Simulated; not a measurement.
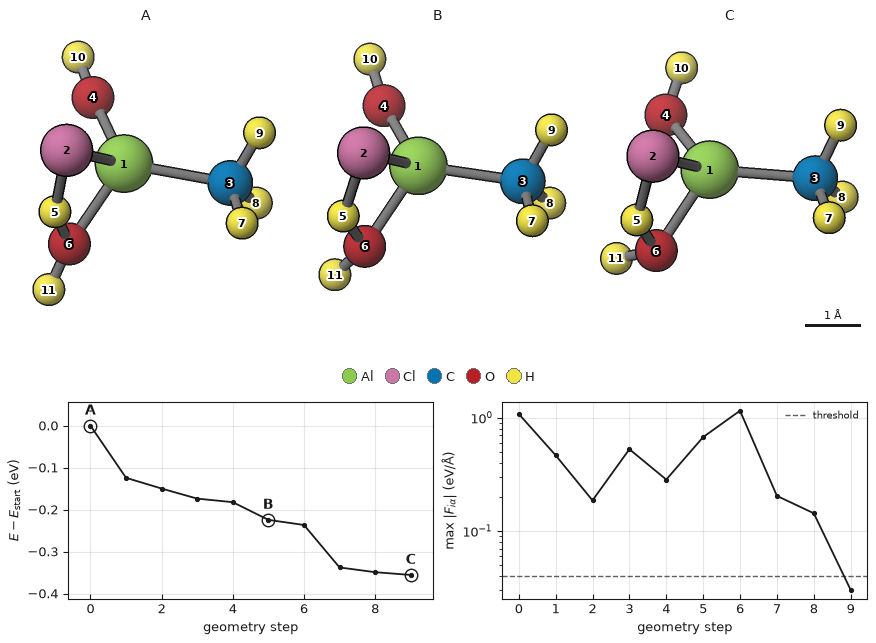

Frames of a constrained relaxation of CH6AlClO2, marked on the history of the run. A ball-and-stick model, seen at a tilt.

The reaction that was planned forms Al1–O6, Cl2–H5 and breaks Al1–Cl2, H5–O6 (atoms numbered from 1 in input order).

Computed with an electronic-structure code, RKS PBE0-D4/def2-SVP. Settings: held fixed: the distance between atoms 1 (Al) and 6 (O), the distance between atoms 2 (Cl) and 5 (H), the distance between atoms 1 (Al) and 2 (Cl), the distance between atoms 5 (H) and 6 (O), counting from 1; force threshold 0.04 eV/Å; at most 150 steps.

What happens along the run?

The energy falls by 0.356 eV in 9 geometry steps. The largest force component left free by the constraints goes from 1.1 to 0.03 eV/Å. The atom that moves furthest after the best rigid fit is H11 (0.67 Å). By element the largest moves are H 0.67 Å, O 0.40 Å, Cl 0.12 Å, Al 0.12 Å, C 0.09 Å. Among the contacts that change: Al1–O4 1.646 → 1.715 Å, Al1–C3 1.986 → 1.940 Å, O4–H10 0.944 → 0.957 Å, O6–H11 0.954 → 0.965 Å. Bond angles that change, for instance: Al1–O4–H10 175.2° → 126.6°, Al1–O6–H11 160.2° → 120.1°, H5–O6–H11 124.9° → 113.9°. Cost: 11 s on 8 threads of Intel Xeon Platinum 8488C (shared host). From step 0 to 5: H11 moves most (0.36 Å), energy −0.225 eV. From step 5 to 9: H10 moves most (0.40 Å), energy −0.131 eV.

```tsv
step	E − E(0), eV	largest force component, eV/Å
0	0.0000	1.0780
1	-0.1243	0.4657
2	-0.1499	0.1863
3	-0.1739	0.5268
4	-0.1823	0.2843
5	-0.2245	0.6735
6	-0.2367	1.1507
7	-0.3379	0.2042
8	-0.3492	0.1435
9	-0.3557	0.0303
```
